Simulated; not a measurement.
```xyz
15

Ga    0.1783   -0.8403    0.7212
C    -0.1421    2.1823   -0.1172
C    -1.6611   -1.2456    0.1363
C     1.7256   -1.0528   -0.4831
H     0.0621    1.7890    0.8820
H     0.4311   -0.4451    2.2310
H    -1.0708    2.7502   -0.0845
H    -0.2435    1.3804   -0.8501
H     0.6832    2.8287   -0.4125
H    -1.7585   -1.2543   -0.9508
H    -1.9497   -2.2349    0.5061
H    -2.3743   -0.5295    0.5503
H     1.4353   -1.0463   -1.5353
H     2.4695   -0.2710   -0.3154
H     2.2150   -2.0105   -0.2781
```

The product side of a reaction path; geometry: PBE0-D4/def2-TZVP.

Level of theory: RKS PBE0-D4/def2-TZVPP.

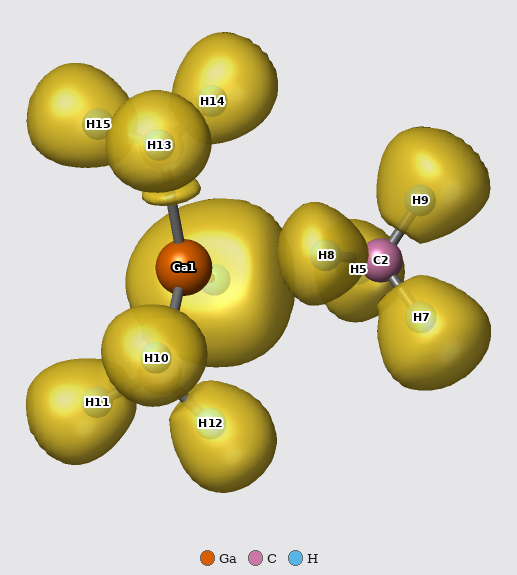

C₂H₇Ga···CH₄. Isosurface of the ELF at 0.85 (yellow), seen across its widest extent. Core shells and regions of very low density are left out.

Where are the electrons localised?

The surface consists of eleven regions around hydrogen nuclei and two lobes of the valence shell of C pointing towards Ga (polar bonds). Profiles from the grid: Ga1···H5 (2.64 Å): the ELF dips to about 0.05 between them. C–Ga (1.97 Å): the ELF peaks at about 0.90 in the valence shell of C, 0.7 Å from its nucleus, and is about 0.55 at the midpoint.

Run time: the PBE0-D4/def2-TZVPP run behind this (15 atoms in its input) needed 5.5 s on 8 threads of Intel Xeon at 2.5 GHz. Command: `dft run in.yaml --threads 8 --pin off --events-out ev --progress --plain --max-ram 19148MiB`. The host was shared, so the time is rough. The program was a development build.
